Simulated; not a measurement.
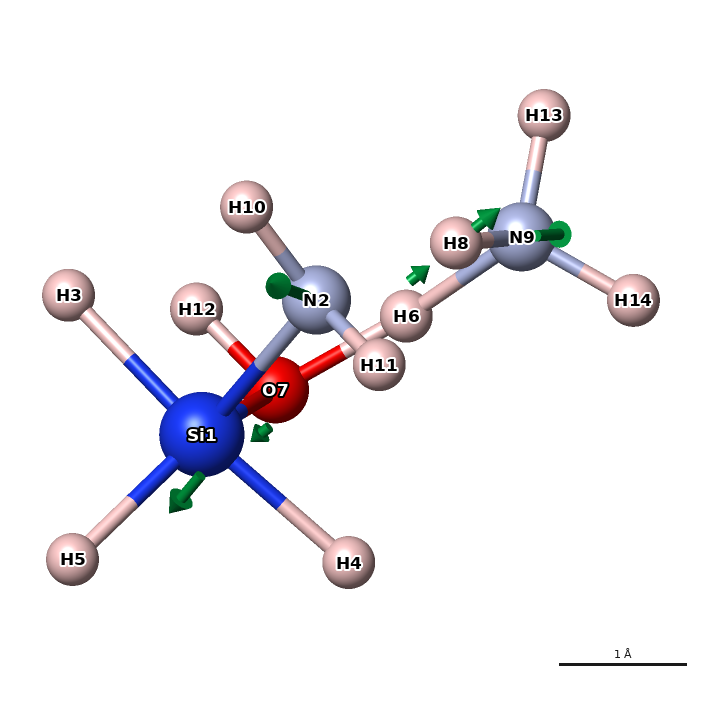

Arrows show the forces on the atoms, 1 Å of arrow for 1 eV/Å; forces under a tenth of the largest aren't drawn. Level of theory: PBE0-D4/def2-SVP.

Q: On which atom is the force largest, and how large is it?

A: On N2: 0.84 eV/Å.

Q: Which bond do the forces act along most?

A: Si1–N2, now 1.797 Å: the forces push its atoms apart, so a first step downhill lengthens it.

List the force components in the frame of the picture (x right, y up, z towards the viewer), in eV/Å.

| atom | Fx | Fy | Fz |
| --- | --- | --- | --- |
| Si1 | −0.25 | −0.30 | −0.25 |
| N2 | −0.28 | 0.10 | 0.78 |
| H3 | −0.01 | −0.02 | 0.00 |
| H4 | 0.00 | −0.02 | 0.00 |
| H5 | 0.03 | 0.03 | −0.02 |
| H6 | 0.17 | 0.13 | 0.03 |
| O7 | −0.15 | −0.12 | −0.08 |
| H8 | 0.21 | 0.17 | 0.05 |
| N9 | 0.27 | 0.02 | −0.51 |
| H10 | 0.00 | 0.00 | 0.01 |
| H11 | 0.02 | 0.00 | 0.01 |
| H12 | −0.01 | 0.03 | −0.02 |
| H13 | 0.01 | −0.01 | −0.01 |
| H14 | 0.01 | 0.00 | 0.00 |

The PBE0-D4/def2-SVP run behind this (14 atoms in its input) took 51 s on 8 threads of Arm Neoverse V1. The command was `dft run in.yaml --threads 8 --pin off --events-out ev --progress --plain --max-ram 19148MiB`. The host was shared, so the time is rough. The program was a development build.
